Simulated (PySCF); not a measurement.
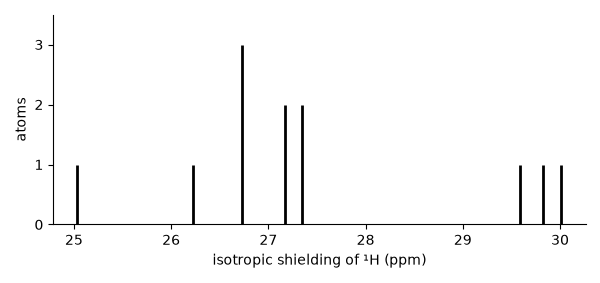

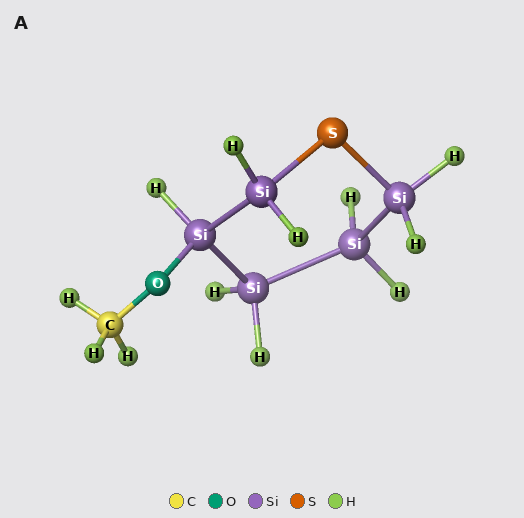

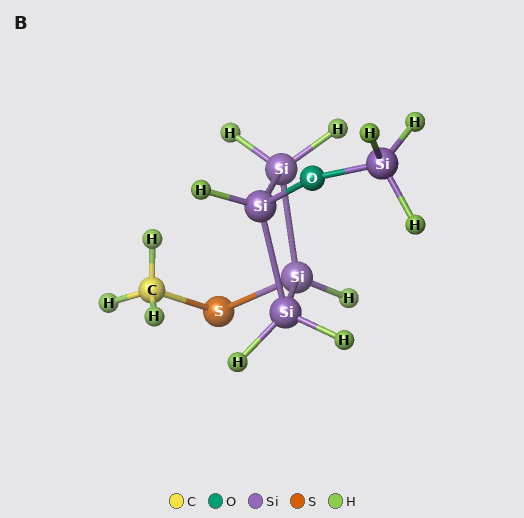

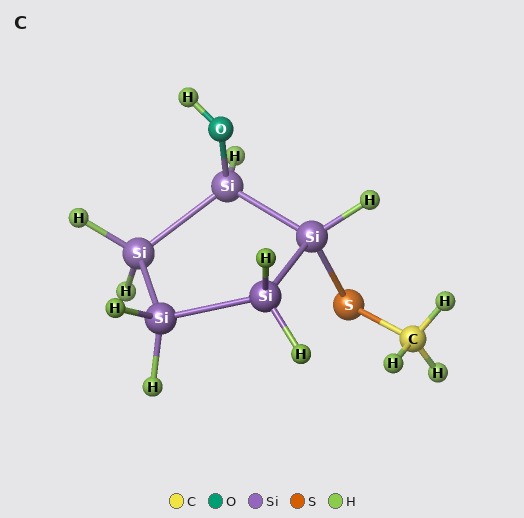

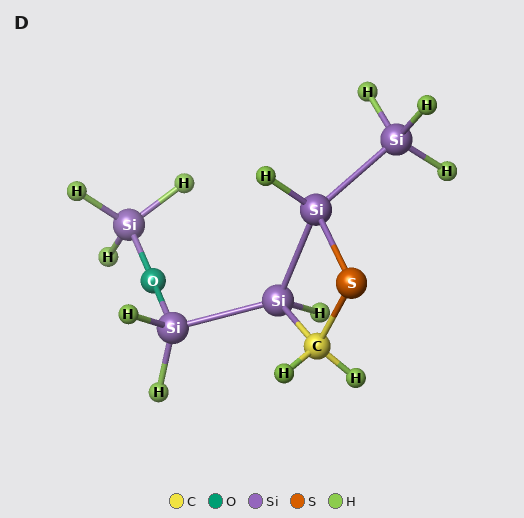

The sticks are computed shieldings of one of the molecules, for one fixed geometry (GFN2-xTB) with near-equal lines merged to their mean. Low shielding means a high chemical shift. Method: GIAO PBE0/pcSseg-1 NMR shielding, non-relativistic, gas phase (PySCF 2.14.0).

**Match the spectrum to a structure.**

B, `CS[Si@H]1[SiH2][Si@H](O[SiH3])[SiH2]1`. Its 12 H atoms give lines at 25.04, 26.23, 26.73 (3 atoms), 27.17 (2 atoms), 27.34 (2 atoms), 29.58, 29.83, 30.01 ppm.

The geometry is semi-empirical. Around Si such bond lengths and angles can be off by a tenth of an ångström or more and by several degrees, and values that hang on the shape move with them.

Cost: 4 timed runs behind this (PBE0/pcSseg-1 NMR shielding; inputs of 20 atoms) took 1.7 to 2.1 min of wall time each, on one thread of Arm Neoverse N1. The hosts were shared, so the times are rough.
